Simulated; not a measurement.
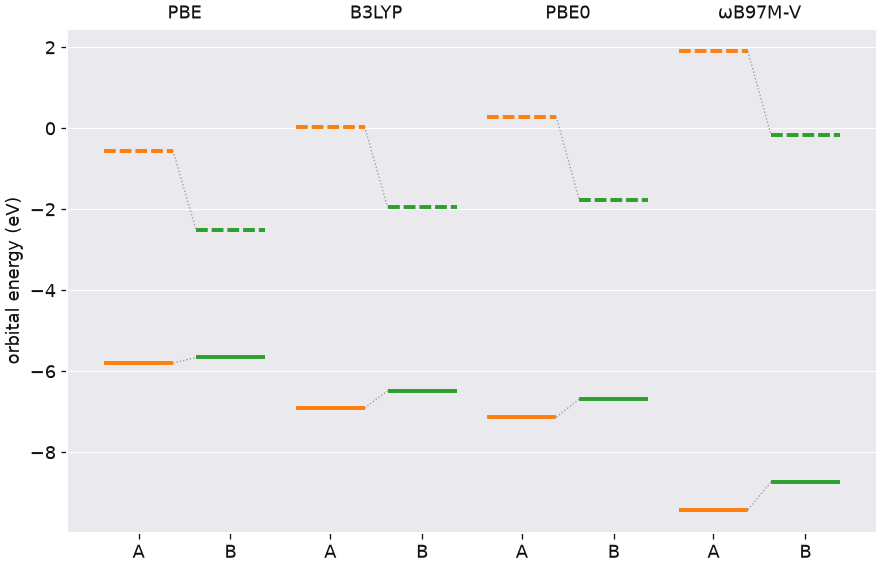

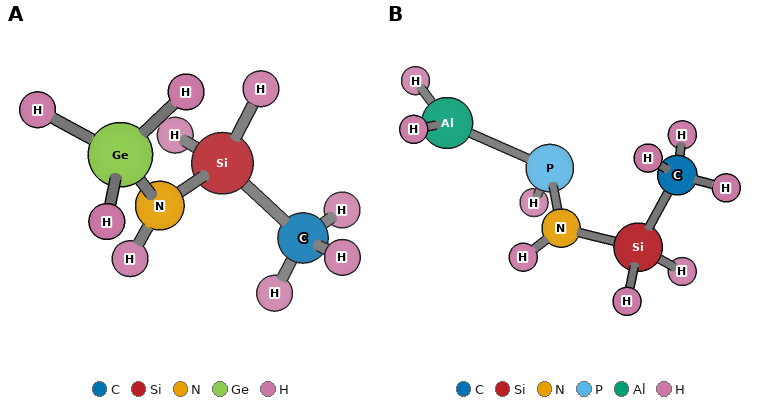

One change: A, CH₉GeNSi (SMILES C[SiH2][NH][GeH3]), becomes B, CH₉AlNPSi (SMILES C[SiH2]N[PH][AlH2]). GeH₃ on N is replaced by AlPH₃ (bound through P). HOMO (solid) and LUMO (dashed) computed in def2-TZVPP at PBE0-D4/def2-TZVP geometries, both minima by their frequencies, gas phase. Empty levels above zero depend strongly on the basis.

> What does the change do to HOMO and LUMO?

PBE: the HOMO rises by 0.14 eV, the LUMO falls by 1.95 eV, and the separation goes from 5.25 to 3.16 eV. B3LYP: the HOMO rises by 0.43 eV, the LUMO falls by 1.99 eV, and the separation goes from 6.95 to 4.53 eV. PBE0: the HOMO rises by 0.44 eV, the LUMO falls by 2.05 eV, and the separation goes from 7.42 to 4.92 eV. ωB97M-V: the HOMO rises by 0.68 eV, the LUMO falls by 2.05 eV, and the separation goes from 11.32 to 8.58 eV.

> Do the functionals agree on the effect?

They agree on the direction for both levels; the HOMO shift lies between 0.14 and 0.68 eV and the LUMO shift between −2.05 and −1.95 eV, while the separations themselves differ by up to 6.1 eV between functionals.

Known limits of this run: one conformer of each flexible molecule.
